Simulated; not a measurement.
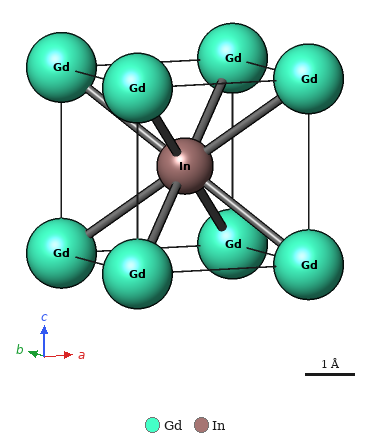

Figure 1. The input geometry (ball-and-stick view of the cell of the calculation, seen slightly off an axis). An atom can appear more than once, as a periodic image.

**GdIn: single-point calculation**

- system: GdIn (Pm-3m, 2 atoms in the cell)
- method: DFT PBE, scalar-relativistic, plane waves, PAW, spin-polarised

The structure was built on a prototype by a generator; it need not be a known phase. Figures and captions count atoms from 1; the log counts them from 0 in places.

Input
```yaml
crystal:
  lattice:
    - [3.84272236, 0.0, 0.0]
    - [0.0, 3.84272236, 0.0]
    - [0.0, 0.0, 3.84272236]
  atoms:
    - { symbol: Gd, position: [0.0, 0.0, 0.0], spin: 7.0 }
    - { symbol: In, position: [0.5, 0.5, 0.5] }
basis:
  ecutwfc: 420
kpoints:
  mp_grid: { grid: [6, 6, 6] }
hamiltonian:
  xc: pbe
scf:
  occupations: { method: gaussian, width: 0.1 }
  lower_state_search: "off"
output:
  forces: true
  stress: true
  eigenvalues: true
  populations: true
  hubbard: { sites: [{ species: Gd, l: f }] }
magnetization:
  spin_polarized: true
```

Hardware: 8 threads of Intel Xeon (Sapphire Rapids), 32 GiB of memory available, shared host.

Launch command:
```bash
dft run input.yaml --threads 8 --pin off --max-ram 14336MiB --backend cpu --events-out ev --progress --plain --runs-dir out
```

Output
```
Gd: projections on atomic orbitals take those of the free atom [Kr 4d10] 4f7 5s2 5p6 5d1 6s2, of charge +0.00 (hamiltonian.pseudopotentials.projection_atoms); the dataset's partial waves leave at most 2.5e-4 of an orbital's norm unspanned inside its sphere
Engine: dft, x86_64-unknown-linux-gnu
Pseudopotentials: kind: paw
Pseudopotential: Gd, paw, valence charge 18, recommended cutoff 420 eV (normal), Gd.paw
Pseudopotential: In, paw, valence charge 13, recommended cutoff 420 eV (normal), In.paw
Functional definition: PBE
  parameter kappa = 0.804
  parameter beta = 0.06672455060314922
  exchange = pbe_x(kappa = kappa, mu = beta*pi^2/3)
  correlation = pbe_c(beta = beta)
Crystal: 2 atoms, lattice volume = 56.744 Å³
Basis set: ecut = 420 eV, 1141 PW (Γ), exchange–correlation on 54×54×54 points (8 copies of the dense FFT grid, shifted against one another)
Bands: 23, of which v1, the nominal top of the filled ones, is band 16 counted from 1 (15 counted from 0)
Symmetry: 48 space group operations
Space group: Pm-3m (ITA 221), of the structure as read, at distance tolerance 3.8e-5 Å
Magnetic group: BNS 221.92 (UNI 1594), of the structure as read, at distance tolerance 3.8e-5 Å
k-points: 20 of 216
Non-local potential: Gd, projectors of the file, l = 0: 3, l = 1: 2, l = 2: 2, l = 3: 3
Non-local potential: In, projectors of the file, l = 0: 2, l = 1: 2, l = 2: 2, l = 3: 2
PAW form: soft (Blöchl's): semilocal exchange-correlation on the pseudo side does not see the compensation charge
PAW one-centre angular grid: Gd, 590 points (default); XC on 64 Gauss nodes
PAW one-centre angular grid: In, 590 points (default); XC on 64 Gauss nodes
Initial density: superposition of atomic densities (chi_scale 0.1, normalization cell)
Starting moments: Σ|m| = 7 μB on 1 of 2 sites
Initial wavefunctions: pseudopotential atomic-orbital guess
Functional: x = pbe(κ = 0.804, μ = 0.2195149727645171), c = pbe(β = 0.06672455060314922)
SCF iter   1: F=—  HF=-14928.509956 eV  |F-HF|=—  |Δ(HF+E_count)|=         —  Δρ=2.18e-1 (↑1.78e-1 ↓2.18e-1)  dr2=1.03e0  dr2_m=2.03e1  M=7.569 μB ∫|m|=7.610 μB  β_m=1.00  ethr=3.10e-3  ⟨swp⟩=5.2  Hψ=3616  notcnv=0
preconditioner: auto → Kerker (q_TF=auto, 2.467 Å⁻¹)  [metal: Δε(μ)=0.024 eV  Ē_g=11.911 eV  σ=0.100 eV  W_gap=0.14  n_scr=18 (ndim 8)  ℏωp=26.5 eV  f_vac=0.000  D(μ)=2.76/eV (n_scr^D=26)]
spin=Collinear: Kerker preconditioning applied to the charge; magnetization (m = ρ↑ − ρ↓) channel mixes plain (no charge-response kernel on spin).
SCF iter   2: F=—  HF=-14924.880882 eV  |F-HF|=—  |Δ(HF+E_count)|=    3.63e0  Δρ=2.37e-2 (↑1.21e-2 ↓2.37e-2)  dr2=4.67e-1  dr2_m=7.73e-2  M=6.949 μB ∫|m|=6.985 μB  β_m=0.30  ethr=3.10e-3  ⟨swp⟩=2.3  Hψ=2135  notcnv=0  defer=46
SCF iter   3: F=—  HF=-14928.243758 eV  |F-HF|=—  |Δ(HF+E_count)|=    3.36e0  Δρ=3.37e-2 (↑6.73e-3 ↓3.37e-2)  dr2=6.61e-1  dr2_m=1.61e-1  M=7.269 μB ∫|m|=7.366 μB  β_m=1.00  ethr=1.51e-3  ⟨swp⟩=2.4  Hψ=1918  notcnv=0  defer=46
SCF iter   4: F=—  HF=-14929.328398 eV  |F-HF|=—  |Δ(HF+E_count)|=    1.08e0  Δρ=1.06e-2 (↑1.03e-2 ↓1.06e-2)  dr2=3.01e-1  dr2_m=5.31e-4  M=7.163 μB ∫|m|=7.293 μB  β_m=0.30  ethr=1.51e-3  ⟨swp⟩=2.9  Hψ=1592  notcnv=0  defer=46
SCF iter   5: F=—  HF=-14930.186574 eV  |F-HF|=—  |Δ(HF+E_count)|=   8.58e-1  Δρ=5.47e-3 (↑5.47e-3 ↓2.16e-3)  dr2=3.03e-2  dr2_m=5.31e-3  M=7.087 μB ∫|m|=7.228 μB  β_m=0.30  ethr=9.72e-4  ⟨swp⟩=2.2  Hψ=1654  notcnv=0  defer=46
SCF iter   6: F=—  HF=-14930.621819 eV  |F-HF|=—  |Δ(HF+E_count)|=   4.35e-1  Δρ=7.39e-3 (↑2.55e-3 ↓7.39e-3)  dr2=1.17e-2  dr2_m=1.16e-2  M=7.041 μB ∫|m|=7.177 μB  β_m=0.30  ethr=9.78e-5  ⟨swp⟩=2.0  Hψ=1661  notcnv=0  defer=46
SCF iter   7: F=—  HF=-14930.836147 eV  |F-HF|=—  |Δ(HF+E_count)|=   2.14e-1  Δρ=2.25e-3 (↑2.25e-3 ↓2.07e-3)  dr2=7.46e-4  dr2_m=2.28e-3  M=7.067 μB ∫|m|=7.212 μB  β_m=1.00  ethr=3.76e-5  ⟨swp⟩=2.0  Hψ=1808  notcnv=0  defer=44
SCF iter   8: F=—  HF=-14930.944920 eV  |F-HF|=—  |Δ(HF+E_count)|=   1.09e-1  Δρ=1.42e-3 (↑7.41e-4 ↓1.42e-3)  dr2=2.49e-3  dr2_m=9.33e-5  M=7.059 μB ∫|m|=7.213 μB  β_m=1.00  ethr=2.41e-6  ⟨swp⟩=2.0  Hψ=1670  notcnv=0  defer=41
SCF iter   9: F=—  HF=-14930.992310 eV  |F-HF|=—  |Δ(HF+E_count)|=   4.74e-2  Δρ=9.03e-4 (↑8.28e-4 ↓9.03e-4)  dr2=1.63e-3  dr2_m=5.21e-6  M=7.054 μB ∫|m|=7.211 μB  β_m=1.00  ethr=2.41e-6  ⟨swp⟩=2.0  Hψ=1495  notcnv=0  defer=41
SCF iter  10: F=—  HF=-14931.017567 eV  |F-HF|=—  |Δ(HF+E_count)|=   2.53e-2  Δρ=6.72e-4 (↑2.14e-4 ↓6.72e-4)  dr2=3.18e-4  dr2_m=8.90e-5  M=7.047 μB ∫|m|=7.203 μB  β_m=0.30  ethr=2.41e-6  ⟨swp⟩=2.0  Hψ=1506  notcnv=0  defer=41
SCF iter  11: F=—  HF=-14931.030510 eV  |F-HF|=—  |Δ(HF+E_count)|=   1.29e-2  Δρ=8.70e-4 (↑2.11e-4 ↓8.70e-4)  dr2=6.15e-4  dr2_m=7.32e-5  M=7.055 μB ∫|m|=7.214 μB  β_m=1.00  ethr=1.03e-6  ⟨swp⟩=2.0  Hψ=1785  notcnv=0  defer=36
SCF iter  12: F=—  HF=-14931.036377 eV  |F-HF|=—  |Δ(HF+E_count)|=   5.87e-3  Δρ=3.43e-4 (↑3.42e-4 ↓3.43e-4)  dr2=2.53e-4  dr2_m=6.08e-7  M=7.055 μB ∫|m|=7.214 μB  β_m=1.00  ethr=1.03e-6  ⟨swp⟩=2.0  Hψ=1512  notcnv=0  defer=33
SCF iter  13: F=—  HF=-14931.039790 eV  |F-HF|=—  |Δ(HF+E_count)|=   3.41e-3  Δρ=2.59e-4 (↑2.59e-4 ↓2.42e-4)  dr2=1.53e-4  dr2_m=4.17e-7  M=7.055 μB ∫|m|=7.214 μB  β_m=0.30  ethr=8.16e-7  ⟨swp⟩=2.0  Hψ=1096  notcnv=0  defer=33
Mixer restart at iter 13: flushing history
spin-set hold released at iteration 13 (site moments contracting): the magnetisation degrees of freedom join the quasi-Newton model from the next iteration; the mixer history was flushed
SCF iter  14: F=—  HF=-14931.041511 eV  |F-HF|=—  |Δ(HF+E_count)|=   1.72e-3  Δρ=1.53e-4 (↑1.53e-4 ↓7.21e-5)  dr2=2.10e-5  dr2_m=3.74e-6  M=7.054 μB ∫|m|=7.213 μB  β_m=0.65  ethr=4.94e-7  ⟨swp⟩=2.0  Hψ=1313  notcnv=0  defer=33
SCF iter  15: F=—  HF=-14931.043543 eV  |F-HF|=—  |Δ(HF+E_count)|=   2.03e-3  Δρ=1.30e-3 (↑3.35e-4 ↓1.30e-3)  dr2=1.39e-3  dr2_m=1.34e-4  M=7.062 μB ∫|m|=7.223 μB  β_m=0.45  ethr=6.79e-8  ⟨swp⟩=2.1  Hψ=1721  notcnv=0  defer=33
SCF iter  16: F=—  HF=-14931.043245 eV  |F-HF|=—  |Δ(HF+E_count)|=   2.98e-4  Δρ=8.36e-5 (↑3.70e-5 ↓8.36e-5)  dr2=9.76e-6  dr2_m=5.71e-7  M=7.055 μB ∫|m|=7.215 μB  β_m=0.69  ethr=6.79e-8  ⟨swp⟩=2.5  Hψ=1747  notcnv=0  defer=33
SCF iter  17: F=—  HF=-14931.043245 eV  |F-HF|=—  |Δ(HF+E_count)|=   6.22e-9  Δρ=2.71e-5 (↑2.53e-5 ↓2.71e-5)  dr2=1.91e-6  dr2_m=7.00e-8  M=7.055 μB ∫|m|=7.215 μB  β_m=0.76  ethr=3.15e-8  ⟨swp⟩=1.7  Hψ=1074  notcnv=0  defer=33
SCF iter  18: F=—  HF=-14931.043245 eV  |F-HF|=—  |Δ(HF+E_count)|=   1.32e-7  Δρ=3.82e-5 (↑5.94e-6 ↓3.82e-5)  dr2=5.73e-7  dr2_m=2.04e-7  M=7.055 μB ∫|m|=7.214 μB  β_m=0.88  ethr=6.15e-9  ⟨swp⟩=2.1  Hψ=1509  notcnv=0  defer=33
SCF iter  19: F=-14931.043245 eV  HF=-14931.043245 eV  |F-HF|=7.20e-8  |Δ(HF+E_count)|=   7.27e-8  Δρ=9.55e-6 (↑2.05e-6 ↓9.55e-6)  dr2=5.09e-8  dr2_m=9.51e-9  M=7.055 μB ∫|m|=7.214 μB  ethr=3.23e-10  ⟨swp⟩=6.3  Hψ=3873  notcnv=0
SCF 1 converged in 19 iterations: F = -14931.043245 eV  dr2 = 5.09e-8
  greatest PAW one-centre occupation: 0.999 electrons in one spin orbital (limit 2), on the Gd atom at site 0 (counted from 0), in its partial waves of l = 0
```

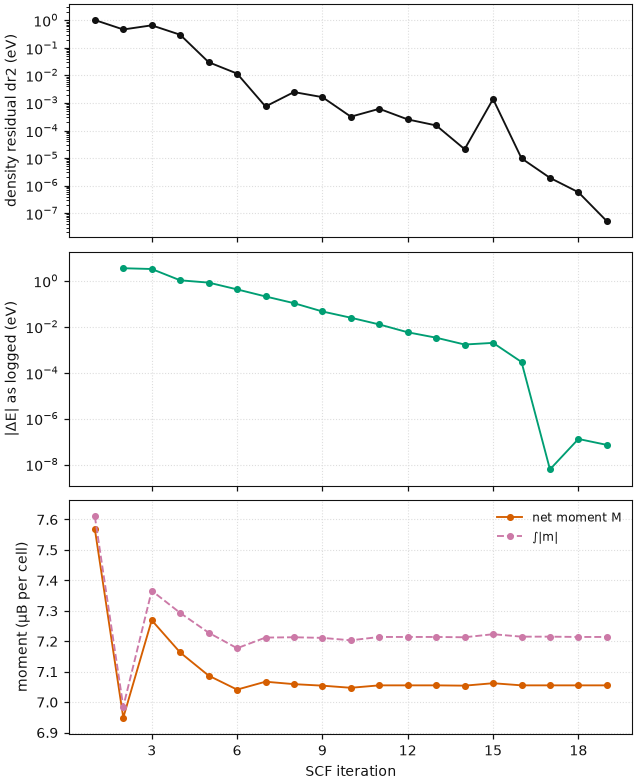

Figure 2. Convergence of the self-consistent field: density residual dr2, size of the energy change and magnetic moment against the SCF iteration. The residual falls unevenly and jumps up by a factor of two or more 2 times on the way down. The net moment goes from 7.6 to 7.1 μB per cell.

```
SCF converged after 19 iterations
Magnetization: 7.0546 μB (19.0273 up, 11.9727 down)
Absolute magnetization: 7.2140 μB (∫|ρ↑−ρ↓|, with the PAW one-centre terms)
Spin contamination: 0.0782 ħ² per cell (⟨S²⟩ above its minimum at these occupations)
Per-site moments (μB) at R_I (Å): [(7.005945755780342, 1.3727567631733275), (-0.06291737557884412, 1.3727567631733275)]
Free energy (F): -14931.043245 eV
Harris-Foulkes:  -14931.043245 eV  (|F-HF|=7.20e-8)
Internal energy: -14931.034841 eV  (E = F + TS)
E sigma→0 (E₀):  -14931.039043 eV
Entropy (-TS):   -0.008405 eV (-4.202 meV/atom)
Fermi energy:    12.006349 eV
--- Per-component energies (eV) ---
  E_band       = -36.868047
  E_kinetic    = 642.826149
  E_local      = -3132.209746  (includes V_loc(G=0)·N_el)
  E_nonlocal   = 658.728757
  E_hartree    = 1276.218841
  E_xc         = -448.090095
  E_vxc        = -351.581244  (∫ρ·V_xc dr)
  E_paw        = -10604.521531  (= ΣΔE_a)
  E_vpaw       = -407.059212  (= ΣTr[D̂ρ^β])
  E_aug_tail   = 0.000026  (compensation charges beyond the density's cutoff)
  E_ewald      = -3323.987242
  E_smearing   = -0.008405  (= −TS)
  E_closure    = -0.000000  (closes the sum)
  Σ components = -14931.043245   (vs F -14931.043245, Δ=0.00e0)
--- Forces (eV/Å), atoms counted from 1 ---
  atom   1  Gd    -0.00000000     0.00000000     0.00000000
  atom   2  In     0.00000000    -0.00000000     0.00000000
  max |Σ_I F_I| component: 2.70e-29 eV/Å
--- Stress (GPa, compression-positive) ---
       -1.209413       0.000000       0.000000
        0.000000      -1.209413       0.000000
        0.000000       0.000000      -1.209413
  P = ⅓ Tr σ = -1.2094 GPa (-12.094 kbar)
--- Band table (eV; the first three rows and the last of 40) ---
  k-point 0 ↑: bands = ["-33.3137", "-10.6757", "-10.6757", "-10.6757", "-2.2975", "-2.2975", "-2.2312", "-2.2312", "-2.2312", "4.2572", "7.3465", "7.3465", "7.3465", "7.3554", "7.3554", "7.3554", "7.4091", "11.4256", "11.4256", "15.1003", "15.1003", "15.1003", "15.3633"]
  k-point 1 ↑: bands = ["-33.3114", "-10.7328", "-10.6717", "-10.6717", "-2.2947", "-2.2699", "-2.2351", "-2.2351", "-2.2298", "4.6056", "7.3328", "7.3514", "7.3519", "7.3519", "7.3622", "7.3622", "7.4084", "11.0664", "11.5219", "13.8298", "13.8298", "14.3290", "15.3805"]
  k-point 2 ↑: bands = ["-33.3067", "-10.8446", "-10.6637", "-10.6637", "-2.2891", "-2.2427", "-2.2427", "-2.2270", "-2.2145", "5.5680", "7.3155", "7.3434", "7.3582", "7.3582", "7.3816", "7.3816", "7.4071", "9.4192", "11.7342", "12.8774", "12.8774", "15.1338", "15.4153"]
  k-point 19 ↓: bands = ["-30.2040", "-8.6102", "-8.6102", "-8.6102", "-2.2699", "-2.2699", "-2.2699", "-2.1424", "-2.1424", "9.1479", "9.7880", "9.7880", "9.7880", "12.4781", "12.4781", "12.4781", "12.5548", "12.5548", "12.5548", "12.7582", "16.5798", "16.5798", "16.5798"]
--- Löwdin populations: 2 sites ---
  site symbol       q [e]    m [muB]
     0     Gd     17.5910     7.1746
     1     In     13.3750    -0.1167
  spilling = 0.001097 (of n_electrons = 31.000000)
--- Occupation matrices: 1 shell (Löwdin-built; ε = 2.00e-2, provisional) ---
  Gd0 f_4F: site group Oh (m-3m)
  Gd0 f_4F up     Tr n = 6.9947  λ = 0.998 0.999 0.999 0.999 1.000 1.000 1.000  [7× z3 0.14 (T1u 0.43) T1u(0.43)]
  Gd0 f_4F dn     Tr n = 0.1799  λ = 0.012 0.012 0.012 0.031 0.031 0.031 0.053  [6× z3 0.17 (T1u 0.50) T1u(0.50) | xyz 1.00 (A2u 1.00) A2u(1.00)]
  Tr n, λ and their labels are of the run-group-symmetrised matrices; stabiliser: 48 of 96 elements of G0×{1,Θ} (closed), max defect 4.0e-15 at τ = 4.2e-3
```

File populations.tsv
```
# site	symbol	l	j	q_up	q_dn
# orbitals = lowdin
# n_electrons = 31.000000
# spilling = 0.001097
# projection_atom_Gd: [Kr 4d10] 4f7 5s2 5p6 5d1 6s2
0	Gd	0_5S	-	0.975919	0.979761
0	Gd	0_6S	-	0.220444	0.195475
0	Gd	1_5P	-	2.986771	2.979164
0	Gd	2_5D	-	1.204951	0.873864
0	Gd	3_4F	-	6.994736	0.179913
1	In	0_5S	-	0.591981	0.628771
1	In	1_5P	-	1.049021	1.130232
1	In	2_4D	-	4.988129	4.986872
```

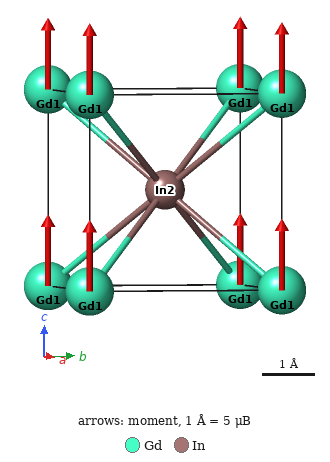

Figure 3. Magnetic moments of the sites as red arrows (ball-and-stick view of the cell of the calculation, seen at an oblique angle; atoms are numbered from 1 in the order of the input); small moments hardly show. The run is collinear, so the axis drawn is arbitrary. Site moments: Gd1 (7.01 μB); In2 (−0.06 μB). They are counted near the atoms and needn't add up to the moment of the cell.

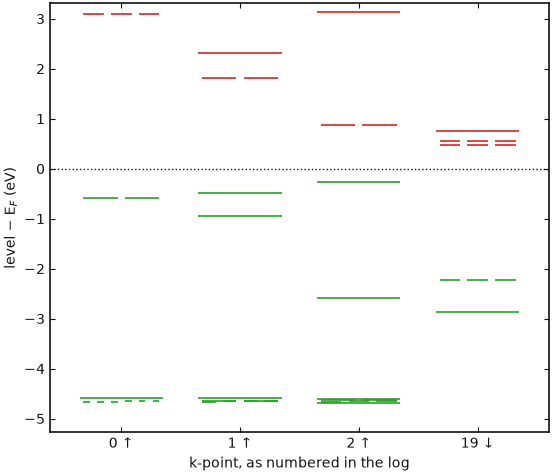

Figure 4. Kohn–Sham levels near the Fermi level (dotted) at the few k-points that the log prints; levels within 0.02 eV of each other stand side by side. The system is metallic on the full mesh.

Summary

| quantity | value |
| --- | --- |
| outcome | converged |
| space group (tolerance 0.01 Å) | Pm-3m (221) |
| electrons treated | 31 |
| free energy | −14931.0432 eV |
| Fermi energy | 12.006 eV |
| gap on the k-point mesh | none (metallic) |
| net moment of the cell | 7.05 μB |
| integrated absolute moment | 7.21 μB |
| pressure | −1.21 GPa |
| largest force (length of the vector) | under 0.001 eV/Å |
| wall time | 1 s (CPU time 5.2 s) |
| peak memory | 0.44 GiB |

Notes

The electronic state found may not be the lowest one.
